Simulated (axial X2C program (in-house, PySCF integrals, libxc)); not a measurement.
# RhB: from the state search to constants

What are the state, bond length, wavenumber and bond energy of RhB, and what does spin–orbit coupling change?

The runs use an in-house X2C program for linear molecules on PySCF integrals; all-electron X2C, Rh dyall-cv3z, B dyall-v3z.

All values are calculated.

## 1. Set-up

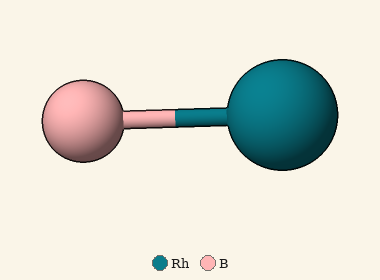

The two atoms at 2.100 Å (rhodium blue, boron pink).

task.json reads:

```json
{"zs": [45, 5], "q": 0, "bas": ["dyall-cv3z", "dyall-v3z"], "levels": ["PBE0", "HF", "r2SCAN"], "cc": true, "r0": 2.1, "thr": -2.0, "nmax": 90, "npts": 10, "nst": 2, "ntry": 6}
```

Keys: zs atomic numbers; q charge; bas basis sets; levels methods (HF also brings MP2); cc coupled cluster on or off; r0 starting distance in Å; thr threshold in hartree for freezing inner shells (an s shell follows its p shell); nmax most natural virtual spinors; npts points asked for on the curve; nst determinants followed; ntry starts of the search.

Run with:

```console
> python so2c.py task.json out
```

Spin-free means the one-electron spin-free X2C Hamiltonian; two-component (2c) means X2C with spin–orbit coupling and atomic mean-field two-electron Coulomb and Gaunt terms. Basis: Rh dyall-cv3z contracted to [12s12p8d5f3g], B dyall-v3z contracted to [7s6p2d1f]; Gaussian nuclei, density fitting. Masses: Rh 102.906 u, B 11.009 u.

Notation: σ, π±, δ± give the projection m of an orbital's angular momentum (0, ±1, ±2), α and β its spin, Λ and M_S the sums; ω is the projection of a spinor's total angular momentum and Ω the sum. Logs are in hartree.

The results follow Hamiltonian by Hamiltonian and level by level.

## 2. Search for the lowest determinant

PBE0 moves the distance from 2.100 Å to 1.673 Å and compares determinants there.

Spin-free determinants:

```csv
ΔE (eV),state,open shells
0.00,"M_S = 0, Λ = 0",closed shell
1.05,"M_S = 1, Λ = 2","beyond closed shells: σα, δ+α, δ+β, δ-α"
1.25,"M_S = 0, Λ = 2","beyond closed shells: σβ, δ+α, δ+β, δ-α"
1.92,"M_S = 1, Λ = 0",beyond closed shells: 2 × σα
2.60,"M_S = 1, Λ = 3","beyond closed shells: π+α, δ+α, δ+β, δ-α"
2.60,"M_S = 1, Λ = 1","beyond closed shells: π-α, δ+α, δ+β, δ-α"
2.68,"M_S = 0, Λ = 3","beyond closed shells: π+β, δ+α, δ+β, δ-α"
```

Two-component determinants:

```
ΔE (eV)  state                              open shells
   0.00  Ω = 0                             closed shell
   0.91  Ω = 3   excess of +ω over −ω: ω = 1/2, ω = 5/2
   1.12  Ω = 2  excess of +ω over −ω: ω = -1/2, ω = 5/2
   1.20  Ω = 1  excess of +ω over −ω: ω = -1/2, ω = 3/2
   1.39  Ω = 2   excess of +ω over −ω: ω = 1/2, ω = 3/2
   1.91  Ω = 1        excess of +ω over −ω: 2 × ω = 1/2
   2.52  Ω = 4   excess of +ω over −ω: ω = 3/2, ω = 5/2
```

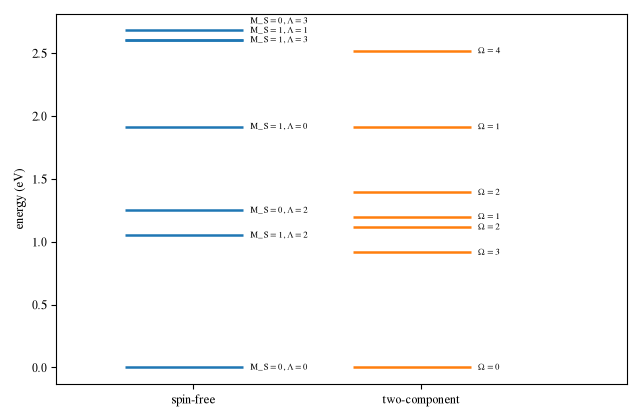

The determinants found, each set from its own lowest.

## 3. PBE0, spin-free

State followed: M_S = 0, Λ = 0 (closed shell). The scan is laid around 1.673 Å, a first estimate of the minimum, and this SCF restarts from the orbitals of the search.

Output at 1.673 Å:

```text
spin-free X2C-1e  PBE0
basis functions 192  fitting functions 936  grid points 5074
iter        total energy     max residual
   1      -4808.157237143     2.66e-05
   2      -4808.157237147     1.16e-05
converged
one-electron -6772.67613101  Coulomb 2037.08533535  exact exchange -35.34245746  xc functional -108.39246726  nuclear repulsion 71.16848324
```

Along the bond, energies from the lowest point:

| R (Å) | E (eV) | μ (D) | HOMO (eV) | LUMO (eV) | iterations |
| --- | --- | --- | --- | --- | --- |
| 1.456 | 1.1871 | -3.18 | -6.10 | -2.23 | 51 |
| 1.522 | 0.5011 | -3.15 | -6.05 | -2.31 | 41 |
| 1.573 | 0.2012 | -3.11 | -6.01 | -2.36 | 37 |
| 1.623 | 0.0442 | -3.07 | -5.97 | -2.41 | 31 |
| 1.673 | 0.0000 | -3.03 | -5.93 | -2.46 | 2 |
| 1.732 | 0.0591 | -2.96 | -5.88 | -2.51 | 32 |
| 1.790 | 0.2074 | -2.89 | -5.83 | -2.55 | 29 |
| 1.865 | 0.4908 | -2.80 | -5.77 | -2.61 | 32 |
| 1.957 | 0.9254 | -2.66 | -5.70 | -2.66 | 36 |
| 2.091 | 1.6353 | -2.45 | -5.59 | -2.72 | 37 |

Dipoles are positive if B is the positive end.

Outer orbitals at the reference distance:

| symmetry | occupied | ε (eV) | atomic character |
| --- | --- | --- | --- |
| σα | yes | -11.01 | 40% Rh d, 38% B s, 11% Rh s |
| π-α | yes | -7.48 | 77% Rh d, 20% B p |
| π+α | yes | -7.48 | 77% Rh d, 20% B p |
| σα | yes | -6.71 | 42% Rh d, 22% B s, 17% B p |
| δ-α | yes | -5.93 | 98% Rh d |
| δ+α | yes | -5.93 | 98% Rh d |
| σα | no | -2.46 | 45% Rh s, 30% B p, 18% Rh p |
| π+α | no | -0.98 | 49% Rh p, 38% B p, 11% Rh d |
| π-α | no | -0.98 | 49% Rh p, 38% B p, 11% Rh d |
| σα | no | 0.07 | 35% B p, 33% Rh p, 19% Rh s |

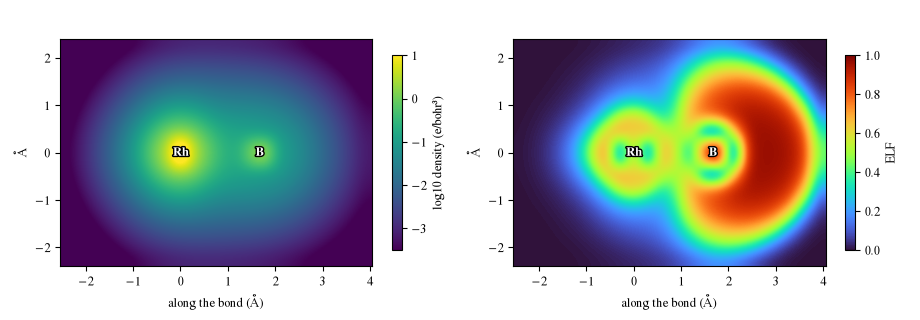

PBE0 fields in a plane through the axis, from a grid of 0.3 Å; Rh lies at z = 0 and B at z = 1.673 Å; the ELF is damped to zero where the density is low.

Re = 1.671 Å, ωe = 984 cm⁻¹, ωexe = 4.45 cm⁻¹, Be = 0.6072 cm⁻¹, De = 5.29 eV, μ = -3.03 D.

## 4. HF, spin-free

The SCF at the reference distance of 1.673 Å:

```text
spin-free X2C-1e  HF
basis functions 192  fitting functions 936  grid points 5074
iter        total energy     max residual
   1      -4805.792142278     4.59e-01
   2      -4805.815771665     8.09e-03
   3      -4805.815890669     5.57e-02
   4      -4805.817707139     1.18e-02
   5      -4805.817765868     1.42e-03
   6      -4805.817783923     1.62e-03
   7      -4805.817789481     2.74e-04
   8      -4805.817791611     1.30e-04
   9      -4805.817792172     1.26e-04
  10      -4805.817792243     2.97e-05
  11      -4805.817792254     5.85e-06
  12      -4805.817792255     4.90e-06
  13      -4805.817792256     1.00e-06
converged
one-electron -6772.85801921  Coulomb 2037.34562551  exact exchange -141.47388179  xc functional 0.00000000  nuclear repulsion 71.16848324
```

Re = 1.637 Å, ωe = 1030 cm⁻¹, ωexe = 4.9 cm⁻¹, Be = 0.6323 cm⁻¹, De = 0.914 eV, μ = -3.24 D.

## 5. r2SCAN, spin-free

Output at 1.673 Å:

```text
spin-free X2C-1e  r2SCAN
basis functions 192  fitting functions 936  grid points 5074
iter        total energy     max residual
   1      -4808.516770697     1.56e-01
   2      -4808.518459305     7.58e-03
   3      -4808.518652627     4.73e-02
   4      -4808.518937963     9.75e-04
   5      -4808.518941542     1.20e-03
   6      -4808.518942039     5.31e-05
   7      -4808.518942059     1.77e-04
   8      -4808.518942090     1.04e-05
   9      -4808.518942090     3.97e-06
converged
one-electron -6772.51300474  Coulomb 2036.92875318  exact exchange 0.00000000  xc functional -144.10317377  nuclear repulsion 71.16848324
```

Re = 1.679 Å, ωe = 971 cm⁻¹, ωexe = 4.28 cm⁻¹, Be = 0.6011 cm⁻¹, De = 5.73 eV, μ = -3.08 D.

## 6. Correlated methods, spin-free

Correlated methods: 12 electrons correlated (frozen shells, counted by type: Rh 4 s, 3 p, 1 d; B 1 s), 258 virtual spinors in MP2.

Output of the correlated part at 1.673 Å:

```text
correlated 12  virtual 258  natural virtual 90  E(MP2) -0.519076749  MP2 remainder -0.027031152
iter   CCSD correlation   residual
   1     -0.394791782   3.38e-01
   2     -0.427182755   1.93e-01
   3     -0.430932942   3.57e-02
   4     -0.431418053   1.61e-02
   5     -0.431759982   5.53e-03
   6     -0.431803966   1.89e-03
   7     -0.431760767   7.10e-04
   8     -0.431777110   2.45e-04
   9     -0.431780749   9.31e-05
  10     -0.431779454   4.32e-05
  11     -0.431780451   2.04e-05
  12     -0.431780292   7.71e-06
  13     -0.431780183   2.49e-06
  14     -0.431780218   8.08e-07
  15     -0.431780194   2.75e-07
  16     -0.431780201   9.09e-08
(T) -0.033551166  T1 0.0333  D1 0.0570  max T2 0.109
```

T1 in the output is the amplitude norm over the root of the electron number; divide by √2 for the Lee–Taylor value.

Coupled cluster ran at too few distances for a curve.

MP2: No constants are quoted: the points don't follow one smooth fit.

## 7. A higher determinant, spin-free

State: M_S = 1, Λ = 2 (beyond closed shells: σα, δ+α, δ+β, δ-α).

Output at the reference distance:

```text
spin-free X2C-1e  PBE0
basis functions 192  fitting functions 936  grid points 5074
iter        total energy     max residual
   1      -4808.118626631     7.16e-05
   2      -4808.118626705     5.27e-05
   3      -4808.118626729     4.41e-05
   4      -4808.118626740     1.49e-05
   5      -4808.118626742     3.10e-06
converged
one-electron -6768.58483991  Coulomb 2032.92980795  exact exchange -35.32595907  xc functional -108.30611895  nuclear repulsion 71.16848324
```

| R (Å) | E above the lowest PBE0 point (eV) |
| --- | --- |
| 1.456 | 2.859 |
| 1.522 | 1.973 |
| 1.573 | 1.529 |
| 1.623 | 1.231 |
| 1.673 | 1.051 |
| 1.732 | 0.957 |
| 1.790 | 0.959 |
| 1.865 | 1.066 |
| 1.957 | 1.302 |

Re = 1.758 Å, ωe = 819 cm⁻¹, ωexe = 4.45 cm⁻¹, Be = 0.5482 cm⁻¹, μ = -1.72 D. Te = 0.95 eV.

## 8. The spin-free curves together

Energy (eV) of the followed determinant, spin-free, from each level's lowest point:

| R (Å) | PBE0 | HF | MP2 | r2SCAN |
| --- | --- | --- | --- | --- |
| 1.456 | 1.187 | 0.886 | 1.597 | 1.262 |
| 1.522 | 0.501 | 0.311 | 0.788 | 0.551 |
| 1.573 | 0.201 | 0.087 | 0.397 | 0.233 |
| 1.623 | 0.044 | 0.000 | 0.152 | 0.060 |
| 1.673 | 0.000 | 0.019 | 0.025 | 0.000 |
| 1.732 | 0.059 | 0.143 | 0.000 | 0.043 |
| 1.790 | 0.207 | 0.344 | 0.088 | 0.177 |
| 1.865 | 0.491 | 0.674 | 0.367 | 0.444 |
| 1.957 | 0.925 | 1.110 | 1.112 | 0.864 |
| 2.091 | 1.635 | 1.627 | 2.963 | 1.561 |

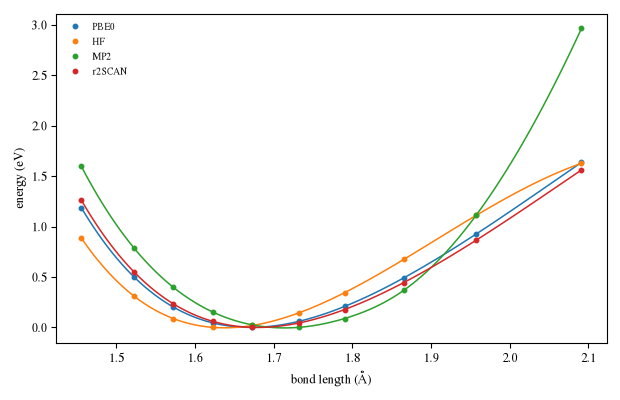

Curves of the followed state, spin-free, each from its own lowest point.

## 9. PBE0, 2c

State followed: Ω = 0 (closed shell). The scan is laid around 1.673 Å, a first estimate of the minimum, and this SCF restarts from the orbitals of the search.

Output at 1.673 Å:

```text
two-component X2C + atomic mean field  PBE0
basis functions 192  fitting functions 936  grid points 5074
iter        total energy     max residual
   1      -4806.195986323     3.96e-05
   2      -4806.195986324     2.63e-05
   3      -4806.195986324     2.45e-05
   4      -4806.195986324     1.05e-05
converged
one-electron -6767.29660245  Coulomb 2036.01127300  exact exchange -35.32225623  xc functional -108.33250093  nuclear repulsion 71.16848324  atomic mean-field constant -2.42438296
```

Along the bond, energies from the lowest point:

| R (Å) | E (eV) | μ (D) | HOMO (eV) | LUMO (eV) | iterations |
| --- | --- | --- | --- | --- | --- |
| 1.456 | 1.1808 | -3.17 | -5.96 | -2.23 | 53 |
| 1.522 | 0.4974 | -3.14 | -5.91 | -2.31 | 45 |
| 1.573 | 0.1991 | -3.11 | -5.87 | -2.36 | 41 |
| 1.623 | 0.0433 | -3.07 | -5.83 | -2.41 | 39 |
| 1.673 | 0.0000 | -3.02 | -5.79 | -2.46 | 4 |
| 1.732 | 0.0597 | -2.96 | -5.74 | -2.51 | 32 |
| 1.790 | 0.2082 | -2.89 | -5.69 | -2.55 | 33 |
| 1.865 | 0.4913 | -2.80 | -5.63 | -2.61 | 37 |
| 1.957 | 0.9247 | -2.67 | -5.56 | -2.66 | 39 |
| 2.091 | 1.6314 | -2.46 | -5.46 | -2.72 | 47 |

Dipoles are positive if B is the positive end.

Outer spinors at the reference distance:

| ω | occupied | ε (eV) | atomic character | λ mixture |
| --- | --- | --- | --- | --- |
| 1/2 | yes | -11.02 | 41% Rh d, 38% B s, 11% Rh s | 100% σ |
| 1/2 | yes | -7.56 | 76% Rh d, 19% B p | 98% π, 2% σ |
| 3/2 | yes | -7.45 | 77% Rh d, 20% B p | 99% π, 1% δ |
| 1/2 | yes | -6.70 | 42% Rh d, 22% B s, 18% B p | 98% σ, 2% π |
| 3/2 | yes | -6.07 | 98% Rh d | 99% δ, 1% π |
| 5/2 | yes | -5.79 | 98% Rh d | 100% δ |
| 1/2 | no | -2.46 | 45% Rh s, 30% B p, 18% Rh p | 100% σ |
| 1/2 | no | -1.02 | 48% Rh p, 38% B p, 11% Rh d | 100% π |
| 3/2 | no | -0.94 | 49% Rh p, 38% B p, 11% Rh d | 100% π |
| 1/2 | no | 0.08 | 35% B p, 33% Rh p, 19% Rh s | 100% σ |

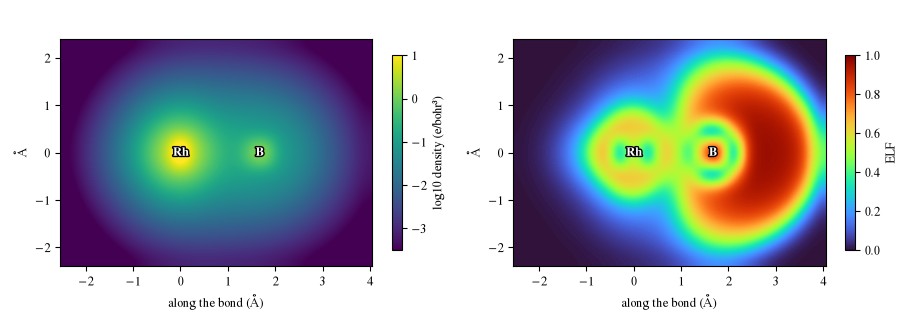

PBE0 fields in a plane through the axis, from a grid of 0.3 Å; Rh lies at z = 0 and B at z = 1.673 Å; the ELF is damped to zero where the density is low.

Re = 1.670 Å, ωe = 983 cm⁻¹, ωexe = 4.47 cm⁻¹, Be = 0.6075 cm⁻¹, De = 5.15 eV, μ = -3.03 D.

## 10. HF, 2c

Output at 1.673 Å:

```text
two-component X2C + atomic mean field  HF
basis functions 192  fitting functions 936  grid points 5074
iter        total energy     max residual
   1      -4803.830254092     4.60e-01
   2      -4803.853906658     8.06e-03
   3      -4803.854033426     5.58e-02
   4      -4803.855852018     1.19e-02
   5      -4803.855914543     1.45e-03
   6      -4803.855935307     1.87e-03
   7      -4803.855943146     3.00e-04
   8      -4803.855946212     1.15e-04
   9      -4803.855947103     1.61e-04
  10      -4803.855947244     4.49e-05
  11      -4803.855947285     1.45e-05
  12      -4803.855947300     2.23e-05
  13      -4803.855947306     9.88e-06
  14      -4803.855947308     2.53e-06
converged
one-electron -6767.47343439  Coulomb 2036.26643069  exact exchange -141.39304388  xc functional 0.00000000  nuclear repulsion 71.16848324  atomic mean-field constant -2.42438296
```

Re = 1.637 Å, ωe = 1026 cm⁻¹, Be = 0.6324 cm⁻¹, De = 0.750 eV, μ = -3.25 D.

## 11. r2SCAN, 2c

The SCF at the reference distance of 1.673 Å:

```text
two-component X2C + atomic mean field  r2SCAN
basis functions 192  fitting functions 936  grid points 5074
iter        total energy     max residual
   1      -4806.552314563     1.56e-01
   2      -4806.554052053     7.44e-03
   3      -4806.554230841     4.60e-02
   4      -4806.554516941     8.53e-04
   5      -4806.554520512     1.11e-03
   6      -4806.554520993     5.30e-05
   7      -4806.554521013     1.68e-04
   8      -4806.554521044     8.95e-06
   9      -4806.554521044     3.74e-06
converged
one-electron -6767.13410217  Coulomb 2035.85530356  exact exchange 0.00000000  xc functional -144.01982271  nuclear repulsion 71.16848324  atomic mean-field constant -2.42438296
```

Re = 1.679 Å, ωe = 970 cm⁻¹, ωexe = 4.29 cm⁻¹, Be = 0.6015 cm⁻¹, De = 5.73 eV, μ = -3.08 D.

## 12. Correlated methods, 2c

Correlated methods: 12 electrons correlated (frozen shells, counted by type: Rh 4 s, 3 p, 1 d; B 1 s), 258 virtual spinors in MP2.

Output of the correlated part at 1.673 Å:

```text
correlated 12  virtual 258  natural virtual 90  E(MP2) -0.518385327  MP2 remainder -0.027020627
iter   CCSD correlation   residual
   1     -0.394722628   3.36e-01
   2     -0.426899910   1.91e-01
   3     -0.430656677   3.56e-02
   4     -0.431146470   1.61e-02
   5     -0.431488396   5.56e-03
   6     -0.431532257   1.92e-03
   7     -0.431489378   7.37e-04
   8     -0.431506266   2.65e-04
   9     -0.431509873   1.09e-04
  10     -0.431508475   5.32e-05
  11     -0.431509685   2.48e-05
  12     -0.431509430   9.93e-06
  13     -0.431509330   3.78e-06
  14     -0.431509365   1.74e-06
  15     -0.431509328   9.45e-07
  16     -0.431509348   4.67e-07
(T) -0.033451569  T1 0.0335  D1 0.0572  max T2 0.106
```

Coupled cluster ran at too few distances for a curve.

MP2: No constants are quoted: the points don't follow one smooth fit.

## 13. A higher determinant, 2c

State: Ω = 3 (excess of +ω over −ω: ω = 1/2, ω = 5/2).

Output at the reference distance:

```text
two-component X2C + atomic mean field  PBE0
basis functions 192  fitting functions 936  grid points 5074
iter        total energy     max residual
   1      -4806.162384749     3.08e-05
   2      -4806.162384750     2.22e-06
converged
one-electron -6763.25140689  Coulomb 2031.89811593  exact exchange -35.30599904  xc functional -108.24719504  nuclear repulsion 71.16848324  atomic mean-field constant -2.42438296
```

| R (Å) | E above the lowest PBE0 point (eV) |
| --- | --- |
| 1.456 | 2.715 |
| 1.522 | 1.833 |
| 1.573 | 1.390 |
| 1.623 | 1.093 |
| 1.673 | 0.914 |
| 1.732 | 0.821 |
| 1.790 | 0.825 |
| 1.865 | 0.932 |
| 1.957 | 1.168 |

Re = 1.758 Å, ωe = 818 cm⁻¹, ωexe = 4.45 cm⁻¹, Be = 0.5485 cm⁻¹, μ = -1.72 D. Te = 0.81 eV.

## 14. The 2c curves together

Energy (eV) of the followed determinant, 2c, from each level's lowest point:

| R (Å) | PBE0 | HF | MP2 | r2SCAN |
| --- | --- | --- | --- | --- |
| 1.456 | 1.181 | 0.882 | 1.577 | 1.255 |
| 1.522 | 0.497 | 0.309 | 0.772 | 0.547 |
| 1.573 | 0.199 | 0.086 | 0.384 | 0.231 |
| 1.623 | 0.043 | 0.000 | 0.142 | 0.058 |
| 1.673 | 0.000 | 0.019 | 0.019 | 0.000 |
| 1.732 | 0.060 | 0.142 | 0.000 | 0.044 |
| 1.790 | 0.208 | 0.341 | 0.098 | 0.178 |
| 1.865 | 0.491 | 0.665 | 0.416 | 0.446 |
| 1.957 | 0.925 | 1.074 | 1.410 | 0.865 |
| 2.091 | 1.631 | 1.502 | 3.360 | 1.560 |

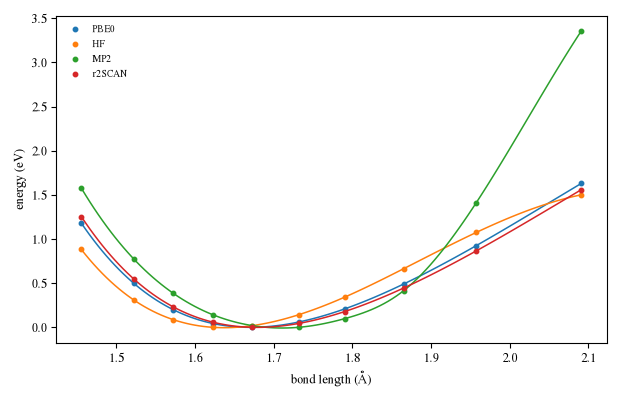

Curves of the followed state, 2c, each from its own lowest point.

Time for the job: 4.5 min (1 thread of Arm Neoverse V1, shared host); peak memory 0.73 GiB.

## 15. What came out

Lowest determinant that the search found at its distance, spin-free: M_S = 0, Λ = 0 (closed shell).

Lowest determinant that the search found at its distance, 2c: Ω = 0 (closed shell).

```
Hamiltonian   level  Re (Å)  ωe (cm⁻¹)  De (eV)  μ (D)
  spin-free    PBE0   1.671        984     5.29  -3.03
  spin-free      HF   1.637       1030    0.914  -3.24
  spin-free  r2SCAN   1.679        971     5.73  -3.08
         2c    PBE0   1.670        983     5.15  -3.03
         2c      HF   1.637       1026    0.750  -3.25
         2c  r2SCAN   1.679        970     5.73  -3.08
```

Dipoles are positive if B is the positive end. No constants: spin-free MP2 (the points don't follow one smooth fit); 2c MP2 (the points don't follow one smooth fit).

Time per point (s) on 1 thread of Arm Neoverse V1, shared host (2c runs); the times are rough: PBE0 1.4, HF 0.94, r2SCAN 1.6.

**Reading.** At PBE0, going from spin-free to two-component changes Re by 0 mÅ, ωe by -0.1 %, which is small (part of it comes from the scalar share of the two-electron terms). De moves by -0.14 eV; both De rest on single-determinant atoms, which can miss part of an open shell's spin–orbit lowering.

De refers to Rh + B, each in the lowest determinant found, which need not be this curve's own limit. Each curve is one determinant whose occupation by symmetry is held fixed; it was picked as the lowest of a PBE0 search that is not exhaustive. Closed shells are restricted here (equal orbitals for both partners), which fails at long range if the bond breaks into open shells. De is counted from the lowest determinant-based energies of the atoms at the same level, without counterpoise correction. The meta-GGAs lack a current-density term, which matters for open shells with orbital currents, atoms included.

Time and hardware: 11 timed runs behind this (inputs of 2 atoms) took 5 to 70 s of wall time each (median 14 s), on one thread of Arm Neoverse V1. The machines were shared with other jobs.
